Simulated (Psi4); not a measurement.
# CH6Sn (SMILES [CH3][SnH3]): a chain of runs

Aim: a geometry optimisation (singlet CH6Sn, MP2/def2-SVPD), then the energy (doublet CH6Sn+, UMP2/def2-SVPD), then a structure relaxation (doublet CH6Sn+, UMP2/def2-SVPD), then a single-point energy (doublet CH6Sn−, UMP2/def2-SVPD), then a structure relaxation (doublet CH6Sn−, UMP2/def2-SVPD) of CH6Sn. 

The calculation is run with Psi4 1.11.

### 1 The system as given

CH6Sn has 8 atoms, charge 0, and is taken as a singlet. As SMILES, `[CH3][SnH3]`. The coordinates come from a PBE0-D4/def2-TZVP relaxation. The run starts from this shape.

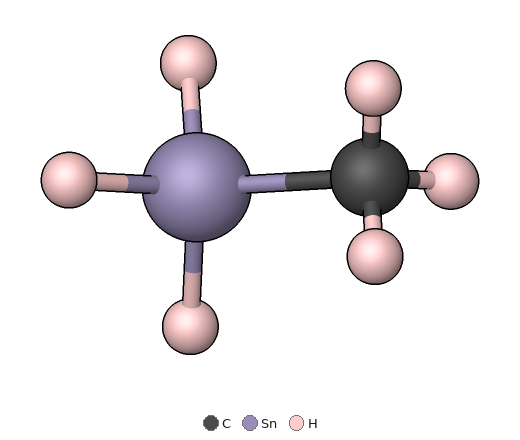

The structure, seen from a chosen angle (carbon dark grey, tin purple, hydrogen pink).

### 2 A structure relaxation at MP2/def2-SVPD (density fitting, core potential, density fitting for correlation) (run 1)

Contents of calc.in:

```
memory 1600 mb

molecule m {
  0 1
  C
  Sn 1 2.139635
  H 1 1.089978 2 109.96287
  H 1 1.089926 3 108.96865 2 120.59847
  H 1 1.090003 4 108.97621 3 -118.79731
  H 2 1.709324 1 110.10606 4 -179.73098
  H 2 1.709274 6 108.82936 1 -120.77116
  H 2 1.709305 7 108.82779 6 118.45977
  symmetry c1
}

set {
  reference       rhf
  num_frozen_docc 5
}

opt('mp2/def2-SVPD')
```

Command:

```bash
psi4 -n 1 calc.in calc.out
```

calc.out:

```text
Psi4 1.11 release

gradient() will perform analytic gradient computation.
    SCF Algorithm Type (re)set to DF.

   => Loading Basis Set <=

    Name: DEF2-SVPD
    Role: ORBITAL
    Keyword: BASIS

    !!!  WARNING: ECP capability is in beta. Please check occupations closely.  !!!

         ---------------------------------------------------------
                                   SCF
                              RHF Reference
                        1 Threads,   1525 MiB Core
         ---------------------------------------------------------

  ==> Geometry <==

    Molecular point group: c1
    Full point group: C1

    Geometry (in Angstrom), charge = 0, multiplicity = 1:

       Center              X                  Y                   Z               Mass
    ------------   -----------------  -----------------  -----------------  -----------------
         C           -0.000000406708    -0.000000835387    -1.911337449704    12.000000000000
         SN          -0.000000406708    -0.000000835387     0.228297550296   119.902201630000
         H           -0.000000406708     1.024484818929    -2.283468051218     1.007825032230
[... 4 lines of this table left out ...]
         H            0.007382053545    -1.605120943090     0.815884583980     1.007825032230

  Running in c1 symmetry.

  Rotational constants: A =      1.53769  B =      0.22983  C =      0.22983 [cm^-1]
  Rotational constants: A =  46098.65000  B =   6890.18676  C =   6890.17014 [MHz]
  Nuclear repulsion =   80.491969068922415

  Charge       = 0
  Multiplicity = 1
  Electrons    = 34
  Nalpha       = 17
  Nbeta        = 17

  ==> Algorithm <==

  SCF Algorithm Type is DF.
  DIIS enabled.
  MOM disabled.
  Fractional occupation disabled.
  Guess Type is SAD.
  Energy threshold   = 1.00e-10
  Density threshold  = 1.00e-10
  Integral threshold = 1.00e-12

  ==> Primary Basis <==

  Basis Set: DEF2-SVPD
    Blend: DEF2-SVPD
    Number of shells: 44
    Number of basis functions: 100
    Number of Cartesian functions: 105
    Spherical Harmonics?: true
    Max angular momentum: 2

  Core potential: DEF2-SVPD
    Number of shells: 4
    Number of ECP primitives: 18
    Number of ECP core electrons: 28
    Max angular momentum: 3

   => Loading Basis Set <=

    Name: (DEF2-SVPD AUX)
    Role: JKFIT
    Keyword: DF_BASIS_SCF

  ==> Integral Setup <==

  DFHelper Memory: AOs need 0.034 GiB; user supplied 1.118 GiB.
  SCF_SUBTYPE=INCORE selected. In-core MEM_DF algorithm will be used.
  Using in-core AOs.

  ==> MemDFJK: Density-Fitted J/K Matrices <==

    J tasked:                   Yes
    K tasked:                   Yes
    wK tasked:                   No
    Memory [MiB]:              1144
    Algorithm:                 Core
    Schwarz Cutoff:           1E-12
    Mask sparsity (%):       0.0000
    Fitting Condition:        1E-10

   => Auxiliary Basis Set <=

  Basis Set: (DEF2-SVPD AUX)
    Blend: DEF2-UNIVERSAL-JKFIT
    Number of shells: 107
    Number of basis functions: 401
    Number of Cartesian functions: 518
    Spherical Harmonics?: true
    Max angular momentum: 5

  Minimum eigenvalue in the overlap matrix is 5.4409614013E-04.
  Reciprocal condition number of the overlap matrix is 6.8523980094E-05.
    Using symmetric orthogonalization.

  ==> Pre-Iterations <==

  SCF Guess: Superposition of Atomic Densities via on-the-fly atomic UHF (no occupation information).

   -------------------------
    Irrep   Nso     Nmo
   -------------------------
     A        100     100
   -------------------------
    Total     100     100
   -------------------------

  ==> Iterations <==

                           Total Energy        Delta E     RMS |[F,P]|

   @DF-RHF iter SAD:  -252.97471407264737   -2.52975e+02   0.00000e+00
   @DF-RHF iter   1:  -254.52776736319865   -1.55305e+00   4.53418e-03 DIIS/ADIIS
   @DF-RHF iter   2:  -254.62637105267260   -9.86037e-02   1.97841e-03 DIIS/ADIIS
   @DF-RHF iter   3:  -254.64504209768978   -1.86710e-02   2.45837e-04 DIIS/ADIIS
   @DF-RHF iter   4:  -254.64574826169036   -7.06164e-04   9.80806e-05 DIIS
   @DF-RHF iter   5:  -254.64582141027336   -7.31486e-05   1.85341e-05 DIIS
   @DF-RHF iter   6:  -254.64582734690995   -5.93664e-06   4.28338e-06 DIIS
   @DF-RHF iter   7:  -254.64582767134883   -3.24439e-07   9.42623e-07 DIIS
   @DF-RHF iter   8:  -254.64582768856926   -1.72204e-08   1.79531e-07 DIIS
   @DF-RHF iter   9:  -254.64582768914156   -5.72300e-10   3.08310e-08 DIIS
   @DF-RHF iter  10:  -254.64582768915926   -1.77067e-11   5.01080e-09 DIIS
   @DF-RHF iter  11:  -254.64582768915989   -6.25278e-13   6.84891e-10 DIIS
   @DF-RHF iter  12:  -254.64582768915949    3.97904e-13   1.07281e-10 DIIS
   @DF-RHF iter  13:  -254.64582768915969   -1.98952e-13   2.27514e-11 DIIS
  Energy and wave function converged.

  ==> Post-Iterations <==

    Orbital Energies [Eh]
    ---------------------

    Doubly Occupied:

       1A    -11.228574     2A     -5.855023     3A     -4.044193
       4A     -4.044193     5A     -4.043714     6A     -1.313324
       7A     -1.313323     8A     -1.313139     9A     -1.306612
      10A     -1.306611    11A     -0.925216    12A     -0.655078
      13A     -0.561973    14A     -0.561954    15A     -0.435101
      16A     -0.435097    17A     -0.412161

    Virtual:

      18A      0.070106    19A      0.091691    20A      0.121651
      21A      0.121653    22A      0.145017    23A      0.155019
      24A      0.155021    25A      0.189132    26A      0.189135
[... 24 lines of this table left out ...]
      99A     16.522057   100A     52.856422

    Final Occupation by Irrep:
              A
    DOCC [    17 ]
    NA   [    17 ]
    NB   [    17 ]

  @DF-RHF Final Energy:  -254.64582768915969
[... 4 lines left out ...]
    One-Electron Energy =                -590.7650213222178763
[... 1 line left out ...]
    Total Energy =                       -254.6458276891596881
[... 15 lines left out ...]
 Dipole Y            :         -0.0001166            0.0001624            0.0000458
[... 65 lines left out ...]
  Reference energy  = -254.645827689159688
[... 36 lines left out ...]
             Iter  Converged  Remaining    Residual
[... 32 lines left out ...]
	 Reference Energy          =    -254.6458276891596881 [Eh]
[... 1 line left out ...]
	 Same-Spin Energy          =      -0.0596716356555636 [Eh]
[... 1 line left out ...]
	 Correlation Energy        =      -0.2917914582710878 [Eh]
[... 6 lines left out ...]
	 SCS Same-Spin Energy      =      -0.0198905452185212 [Eh]
[... 1 line left out ...]
	 SCS Correlation Energy    =      -0.2984343323571503 [Eh]
[... 49 lines left out ...]
	                                 ==> Convergence Check <==
[... 6 lines left out ...]
	   Step    Total Energy     Delta E     Max Force     RMS Force      Max Disp      RMS Disp   ~
[... 77 lines left out ...]
    !!!  WARNING: ECP capability is in beta. Please check occupations closely.  !!!
[... 33 lines left out ...]
   @DF-RHF iter   0:  -254.62384723007352   -2.54624e+02   5.10131e-04
[... 1 line left out ...]
   @DF-RHF iter   2:  -254.64580970081923   -4.46374e-05   4.63495e-05 DIIS
[... 1 line left out ...]
   @DF-RHF iter   4:  -254.64582059321586   -1.47708e-07   9.34436e-07 DIIS
[... 1 line left out ...]
   @DF-RHF iter   6:  -254.64582060147589   -5.19520e-10   5.62166e-08 DIIS
[... 1 line left out ...]
   @DF-RHF iter   8:  -254.64582060153580   -4.14957e-12   2.82939e-09 DIIS
[... 1 line left out ...]
   @DF-RHF iter  10:  -254.64582060153595   -1.70530e-13   9.72417e-11 DIIS
[... 4 lines left out ...]
    Final Occupation by Irrep:
[... 9 lines left out ...]
    Nuclear Repulsion Energy =             79.8715573624052695
[... 1 line left out ...]
    Two-Electron Energy =                 255.0170889857174075
[... 15 lines left out ...]
 Dipole X            :          0.0000377           -0.0000225            0.0000152
[... 1 line left out ...]
 Dipole Z            :         20.5376017          -20.8071730           -0.2695713
[... 30 lines left out ...]
             Iter  Converged  Remaining    Residual
[... 25 lines left out ...]
	 Reference Energy          =    -254.6458206015359451 [Eh]
[... 1 line left out ...]
	 Same-Spin Energy          =      -0.0595779110142764 [Eh]
[... 1 line left out ...]
	 Correlation Energy        =      -0.2920284983046325 [Eh]
[... 6 lines left out ...]
	 SCS Same-Spin Energy      =      -0.0198593036714255 [Eh]
[... 1 line left out ...]
	 SCS Correlation Energy    =      -0.2988000084198528 [Eh]
[... 49 lines left out ...]
	                                 ==> Convergence Check <==
[... 6 lines left out ...]
	   Step    Total Energy     Delta E     Max Force     RMS Force      Max Disp      RMS Disp
[... 76 lines left out ...]
                           Total Energy        Delta E     RMS |[F,P]|
[... 2 lines left out ...]
   @DF-RHF iter   1:  -254.64581932864928    9.15477e-04   9.07362e-06 DIIS
[... 1 line left out ...]
   @DF-RHF iter   3:  -254.64582009959213   -6.55358e-08   9.07448e-07 DIIS
[... 1 line left out ...]
   @DF-RHF iter   5:  -254.64582011433205   -1.20104e-09   7.55538e-08 DIIS
[... 1 line left out ...]
   @DF-RHF iter   7:  -254.64582011444051   -6.84963e-12   4.48894e-09 DIIS
[... 1 line left out ...]
   @DF-RHF iter   9:  -254.64582011444088   -8.52651e-14   1.29230e-10 DIIS
[... 1 line left out ...]
  Energy and wave function converged.
[... 29 lines left out ...]
  @DF-RHF Final Energy:  -254.64582011444108
[... 4 lines left out ...]
    One-Electron Energy =                -589.8563923888689260
[... 1 line left out ...]
    Total Energy =                       -254.6458201144410793
[... 13 lines left out ...]
 L = 1.  Multiply by 2.5417464519 to convert [e a0] to [Debye]
 Dipole X            :         -0.0000080           -0.0000010           -0.0000090
 Dipole Y            :         -0.0000677            0.0000545           -0.0000133
 Dipole Z            :         20.4663692          -20.7371560           -0.2707868
 Magnitude           :                                                    0.2707868

 ------------------------------------------------------------------------------------

	total time  =          1 seconds =       0.02 minutes

  //>>>>>>>>>>>>>>>>>>>>>>>>>>>>>>>>>>>//
  //               DFMP2               //
  //<<<<<<<<<<<<<<<<<<<<<<<<<<<<<<<<<<<//

  ==> Geometry <==

    Molecular point group: c1
    Full point group: C1

    Geometry (in Angstrom), charge = 0, multiplicity = 1:

       Center              X                  Y                   Z               Mass
    ------------   -----------------  -----------------  -----------------  -----------------
         C            0.000000005327    -0.000000280093    -1.927150768037    12.000000000000
         SN           0.000000005327    -0.000000280093     0.230552667289   119.902201630000
         H            0.000000005327     1.030826830115    -2.307738199407     1.007825032230
[... 4 lines of this table left out ...]
         H            0.005658105665    -1.603853395668     0.813472568092     1.007825032230

  Nuclear repulsion =   80.032167960716166
  Reference energy  = -254.645820114441079

  => Iterations <=

             Iter  Converged  Remaining    Residual
  CGR           1          0          1   1.045E-01
  CGR           2          0          1   1.655E-02
  CGR           3          0          1   5.247E-03
  CGR           4          0          1   7.838E-04
  CGR           5          0          1   1.541E-04
  CGR           6          0          1   3.984E-05
  CGR           7          0          1   6.102E-06
  CGR           8          0          1   1.189E-06
  CGR           9          1          0   2.132E-07

    CGRSolver converged.

   => Auxiliary Basis Set <=

  Basis Set: (DEF2-SVPD AUX)
    Blend: DEF2-UNIVERSAL-JKFIT
    Number of shells: 107
    Number of basis functions: 401
    Number of Cartesian functions: 518
    Spherical Harmonics?: true
    Max angular momentum: 5

	-----------------------------------------------------------
	 ==================> DF-MP2 Energies <====================
	-----------------------------------------------------------
	 Reference Energy          =    -254.6458201144410793 [Eh]
	 Singles Energy            =      -0.0000000000000000 [Eh]
	 Same-Spin Energy          =      -0.0596126682759621 [Eh]
	 Opposite-Spin Energy      =      -0.2324388688203330 [Eh]
	 Correlation Energy        =      -0.2920515370962951 [Eh]
	 Total Energy              =    -254.9378716515373640 [Eh]
	-----------------------------------------------------------
	 ================> DF-SCS-MP2 Energies <==================
	-----------------------------------------------------------
	 SCS Same-Spin Scale       =       0.3333333333333333 [-]
	 SCS Opposite-Spin Scale   =       1.2000000000000000 [-]
	 SCS Same-Spin Energy      =      -0.0198708894253207 [Eh]
	 SCS Opposite-Spin Energy  =      -0.2789266425843996 [Eh]
	 SCS Correlation Energy    =      -0.2987975320097203 [Eh]
	 SCS Total Energy          =    -254.9446176464508085 [Eh]
	-----------------------------------------------------------

  -Total Gradient:
     Atom            X                  Y                   Z
    ------   -----------------  -----------------  -----------------
       1        0.000001377262    -0.000002124121    -0.000149866728
       2       -0.000014212816    -0.000001449429    -0.000179459280
       3        0.000003231083     0.000243484765     0.000060341545
[... 4 lines of this table left out ...]
       8        0.000003419503     0.000022374850     0.000048992533

	total time  =          1 seconds =       0.02 minutes

    			-----------------------------------------

    			 OPTKING 3.0: for geometry optimizations

    			        with contributions from

    			-----------------------------------------

	                            ===> Fragment 1 <==

	 Z (Atomic Numbers)          Masses                          Geom
	       6.000000            12.000000          0.00000001 -0.00000053 -3.64178715
	      50.000000            119.902202         0.00000001 -0.00000053  0.43568140
	       1.000000             1.007825          0.00000001  1.94798039 -4.36099317
[... 4 lines of this table left out ...]
	       1.000000             1.007825          0.01069227 -3.03084366  1.53724036

	 - Coordinate -           - BOHR/RAD -       - ANG/DEG -
	 R(1,2)           =         4.077469           2.157703
	 R(1,3)           =         2.076508           1.098841
	 R(1,4)           =         2.076509           1.098841
[... 24 lines of this table left out ...]
	 D(5,1,2,8)       =        -1.043681         -59.798509

	        --- Internal Coordinate Step in ANG or DEG, aJ/ANG or AJ/DEG ---
	-------------------------------------------------------------------------------
	           Coordinate      Previous         Force          Change          New
	           ----------      --------        ------          ------        ------
	               R(1,2)       2.15770        0.00025        0.00006       2.15777
	               R(1,3)       1.09884       -0.00171       -0.00024       1.09861
	               R(1,4)       1.09884       -0.00172       -0.00024       1.09860
[... 24 lines of this table left out ...]
	           D(5,1,2,8)     -59.79851       -0.00000       -0.03083     -59.82934
	-------------------------------------------------------------------------------

	                                 ==> Convergence Check <==

	Measures of convergence in internal coordinates in au.

	Criteria marked as inactive (o), active & met (*), and active & unmet ( ).

	----------------------------------------------------------------------------------------------
	   Step    Total Energy     Delta E     Max Force     RMS Force      Max Disp      RMS Disp
	----------------------------------------------------------------------------------------------
	  Convergence Criteria     1.00e-06 *    3.00e-04 *             o    1.20e-03 *             o
	----------------------------------------------------------------------------------------------
	     3    -254.93787165   -2.26e-05      2.08e-04 *    1.03e-04 o    9.63e-04 *    6.18e-04 o  ~
	----------------------------------------------------------------------------------------------

Next Geometry in Ang
	Fragment 1 (Ang)

	    C   0.0000063713   0.0000052441  -1.9264925591
	   Sn   0.0000220362   0.0000041147   0.2312730459
	    H  -0.0003875107   1.0302551631  -2.3079606457
[... 4 lines of this table left out ...]
	    H   0.0054097175  -1.6042168329   0.8132331802

    Final optimized geometry and variables:
    Molecular point group: c1
    Full point group: C1

    Geometry (in Angstrom), charge = 0, multiplicity = 1:

    C
    SN            1    2.157703
    H             1    1.098841      2  110.264443
    H             1    1.098841      3  108.665494      2  120.960598
    H             1    1.098838      4  108.666039      3 -118.078601
    H             2    1.706510      1  109.972677      4 -179.797252
    H             2    1.706508      6  108.964903      1 -120.609466
    H             2    1.706509      7  108.964591      6  118.780404

    Psi4 run time: 0:00:09.20

[set-up sections that repeat, and orbital energies of the middle runs, are left out above]
```

Standard output:

```text
Optimizer: Optimization complete!
```

It took 10 s on 1 thread of Intel Xeon 6975P-C (Granite Rapids), shared host; peak memory 0.29 GiB.

Steps, from the record of the run:

```tsv
step	energy from the first frame kept (eV)	largest force (eV/Å)
0	0.0000	0.3205
1	-0.0063	0.1147
2	-0.0069	0.0129
```

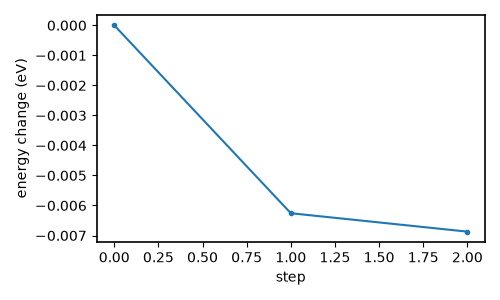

Energy along the run.

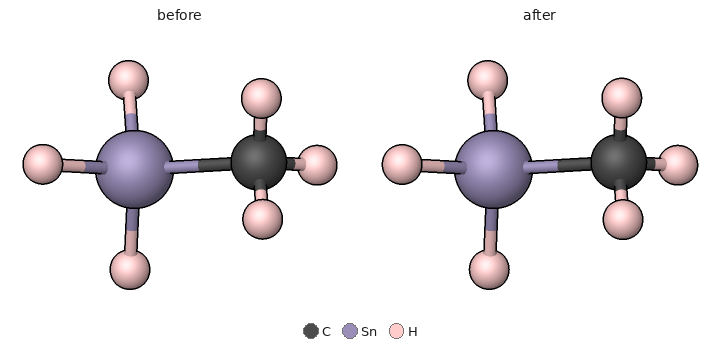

Before and after, at one scale.

After the run. Bond lengths: C1–Sn2 2.158 Å, C1–H3 1.099 Å, C1–H4 1.099 Å, C1–H5 1.099 Å, Sn2–H6 1.707 Å, Sn2–H7 1.707 Å, Sn2–H8 1.707 Å. Some angles: C1–Sn2–H6 110.0°, C1–Sn2–H7 110.0°, C1–Sn2–H8 110.0°, Sn2–C1–H3 110.3°, Sn2–C1–H4 110.3°, Sn2–C1–H5 110.3°, H6–Sn2–H7 109.0°, H6–Sn2–H8 109.0°, H7–Sn2–H8 109.0°, H3–C1–H4 108.7°.

### 3 The doublet cation: a single-point energy at UMP2/def2-SVPD (density fitting, core potential, density fitting for correlation) (run 2)

Contents of input.dat:

```
memory 1600 mb

molecule geom {
  1 2
  C
  Sn 1 2.157704
  H 1 1.09884 2 110.26447
  H 1 1.098842 3 108.66551 2 120.96058
  H 1 1.098837 3 108.6654 4 118.07904
  H 2 1.70651 1 109.97265 5 60.20174
  H 2 1.706508 6 108.96491 1 -120.60943
  H 2 1.706509 7 108.96461 6 118.78042
  symmetry c1
}

set globals {
  basis def2-SVPD
  reference uhf
  num_frozen_docc 5
}

energy_value, wavefunction = energy("mp2", return_wfn=True)
print_variables()
```

Command:

```bash
psi4 -i input.dat -o output.dat -n 1
```

output.dat, shortened:

```text
[...]
    !!!  WARNING: ECP capability is in beta. Please check occupations closely.  !!!
[...]
  Running in c1 symmetry.
[...]
  Nuclear repulsion =   80.032158630936351
[...]
  Multiplicity = 2
[...]
  Nalpha       = 17
  Nbeta        = 16
[...]
    Number of basis functions: 100
[...]
   @DF-UHF iter   1:  -254.13337626364779   -1.27957e+00   4.21486e-03 ADIIS/DIIS
[...]
   @DF-UHF iter  23:  -254.25366939050488    4.91696e-12   6.17610e-09 DIIS
[...]
   @S^2 Observed:                8.431000604E-01
[...]
  @DF-UHF Final Energy:  -254.25366939050488
   => Energetics <=
    Nuclear Repulsion Energy =             80.0321586309363511
    One-Electron Energy =                -581.5905347224658044
    Two-Electron Energy =                 247.3047067010245712
    Total Energy =                       -254.2536693905048821
  UHF NO Occupations:
  HONO-2 :   15  A 1.9993502
  HONO-1 :   16  A 1.9536093
[...]
```

Run time: 3.6 s. Hardware: 1 thread of Intel Xeon 6975P-C (Granite Rapids), shared host; peak memory 0.22 GiB.

(Continued in part 2 of 3.)
